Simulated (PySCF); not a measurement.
# NMR shielding calculation of CH10GeO2S3Si3

CH10GeO2S3Si3, SMILES CO[Si@H]1[S][GeH2][S][Si@H](O[SiH3])S1, computed with GIAO mPW1PW91/6-31G* NMR shielding, non-relativistic, gas phase (PySCF 2.14.0).

The geometry comes from this level: GFN2-xTB. Figures and captions count atoms from 1; the log counts them from 0 in places.

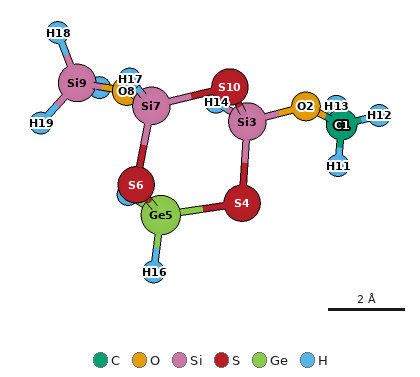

Figure 1. The structure (ball-and-stick view, seen at a tilt; atoms are numbered from 1 in the order of the input). Sticks mark near contacts. Bond lengths as drawn: C–H 1.09 Å, C–O 1.40 Å, Ge–H 1.51 to 1.52 Å, Ge–S 2.21 Å, H–Si 1.44 to 1.46 Å, O–Si 1.60 to 1.64 Å and S–Si 2.13 to 2.16 Å.

**Summary**

| quantity | value |
| --- | --- |
| outcome | converged |
| total energy | −4334.702648 hartree |
| HOMO | −7.30 eV |
| LUMO | −0.62 eV |
| dipole moment | 3.33 D |
| isotropic shielding, C | 147.0 ppm |
| isotropic shielding, O | 274.0 to 308.9 ppm |
| isotropic shielding, Si | 394.6 to 426.0 ppm |
| isotropic shielding, S | 670.2 to 707.2 ppm |
| isotropic shielding, Ge | 1546.1 ppm |
| hardware | 1 CPU thread, shared host |
| wall time | 54 s |
| peak memory | 1.4 GiB |

Spin–orbit coupling is left out, which matters for the heavy atoms.

**Input**
```
{"job": {"xc": "mPW1PW91", "basis": "6-31G*", "kind": "nmr", "pop": false}, "charge": 0, "multiplicity": 1}
C      3.930927     0.543205    -0.731279
O      2.814040     1.041833    -0.055463
Si     1.336599     0.428252     0.003699
S      1.508776    -1.680397     0.432826
Ge    -0.612863    -2.243662     0.724319
S     -1.630910    -1.164422     2.366343
Si    -1.479319     0.832289     1.589629
O     -1.979177     0.798706     0.063020
Si    -3.154571     0.581448    -1.056946
S      0.499327     1.626798     1.553389
H      4.003650    -0.538219    -0.608877
H      4.814275     1.021864    -0.310901
H      3.858050     0.778318    -1.794335
H      0.604160     0.550626    -1.251259
H     -1.379750    -2.106892    -0.586523
H     -0.600419    -3.701806     1.128488
H     -2.289472     1.657653     2.450233
H     -3.882470     1.843126    -1.112858
H     -3.990128    -0.534611    -0.617464
H     -2.375874     0.276569    -2.255482
```

The first line tells a small driver script what to run in PySCF; the rest is the geometry in Å.

Launched with:
```bash
OMP_NUM_THREADS=1 python <driver script> task.json out
```

**The program's output**
```
coarse grid: 85864 points
cycle   1  E = -4334.4808390447  dE =  8.327e-01  |g| = 1.062e+00  |ddm| = 4.516e+00
cycle   2  E = -4334.1570640729  dE =  3.238e-01  |g| = 1.669e+00  |ddm| = 2.565e+00
cycle   3  E = -4334.6975141626  dE = -5.405e-01  |g| = 1.474e-01  |ddm| = 1.715e+00
cycle   4  E = -4334.7018554242  dE = -4.341e-03  |g| = 6.031e-02  |ddm| = 2.441e-01
cycle   5  E = -4334.7027051385  dE = -8.497e-04  |g| = 1.164e-02  |ddm| = 8.539e-02
cycle   6  E = -4334.7027398550  dE = -3.472e-05  |g| = 3.520e-03  |ddm| = 1.856e-02
cycle   7  E = -4334.7027424111  dE = -2.556e-06  |g| = 1.120e-03  |ddm| = 4.139e-03
final grid: 171400 points
cycle   8  E = -4334.7026470497  dE =  1.706e-07  |g| = 1.714e-03  |ddm| = 3.977e-03
cycle   9  E = -4334.7026461919  dE =  8.578e-07  |g| = 2.738e-03  |ddm| = 3.747e-03
cycle  10  E = -4334.7026476116  dE = -1.420e-06  |g| = 1.150e-04  |ddm| = 2.296e-03
cycle  11  E = -4334.7026476156  dE = -4.029e-09  |g| = 1.832e-05  |ddm| = 1.802e-04
cycle  12  E = -4334.7026476157  dE = -7.822e-11  |g| = 6.058e-06  |ddm| = 3.165e-05
```

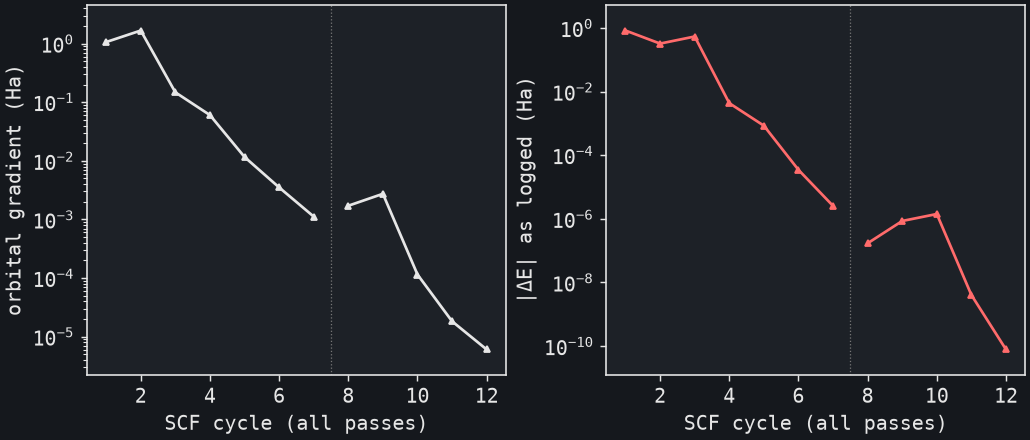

Figure 2. Convergence of the self-consistent field: orbital gradient and size of the energy change against the SCF cycle. The dotted line marks the change from a coarse to the final integration grid. The first 7 cycles use a coarse grid, the final grid takes over at cycle 8, and the field converges after 12 cycles in all.

```
converged SCF energy = -4334.7026476157

GIAO shielding tensors (ppm)
atom      isotropic    diamagn.    paramagn.     s11        s22        s33       span
  0 C      147.045     243.009     -95.964    120.600    128.046    192.488     71.888
  1 O      308.856     392.403     -83.547    271.403    306.353    348.812     77.409
  2 Si     394.605     882.926    -488.321    356.651    388.110    439.053     82.402
  3 S      695.886    1060.762    -364.876    641.171    700.325    746.163    104.992
  4 Ge    1546.080    2763.148   -1217.068   1370.272   1603.393   1664.574    294.302
  5 S      707.164    1059.511    -352.347    636.881    677.643    806.967    170.085
  6 Si     396.462     883.129    -486.667    353.784    404.849    430.753     76.969
  7 O      273.991     400.318    -126.327    218.619    286.455    316.900     98.281
  8 Si     426.047     882.739    -456.692    392.766    408.014    477.360     84.594
  9 S      670.172    1061.772    -391.600    583.471    688.177    738.867    155.396
 10 H       28.523      28.601      -0.078     22.396     28.284     34.889     12.492
 11 H       28.592      27.826       0.766     23.860     26.137     35.778     11.918
 12 H       28.783      28.521       0.262     24.292     26.219     35.839     11.547
 13 H       26.167      35.763      -9.596     22.633     25.398     30.470      7.837
 14 H       26.408      33.310      -6.902     20.048     22.018     37.158     17.109
 15 H       26.610      28.521      -1.911     18.846     21.200     39.784     20.938
 16 H       26.622      29.159      -2.537     22.694     23.274     33.898     11.204
 17 H       27.192      28.899      -1.707     23.068     25.152     33.357     10.289
 18 H       27.202      29.733      -2.531     23.034     26.362     32.211      9.177
 19 H       27.286      32.182      -4.895     23.239     26.418     32.201      8.962
```

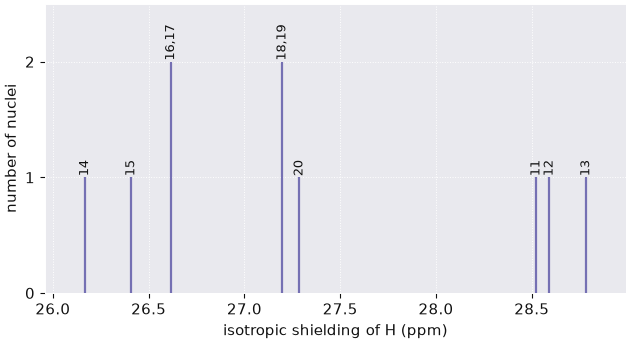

Figure 3. Isotropic shieldings of the hydrogen nuclei in this fixed geometry, labelled by atom number; shielding grows to the right, so chemical shift grows to the left. The least shielded is H14 (26.2 ppm), the most shielded H13 (28.8 ppm).

Hardware: one thread of Intel Xeon Platinum 8488C. The machine was shared with other jobs.
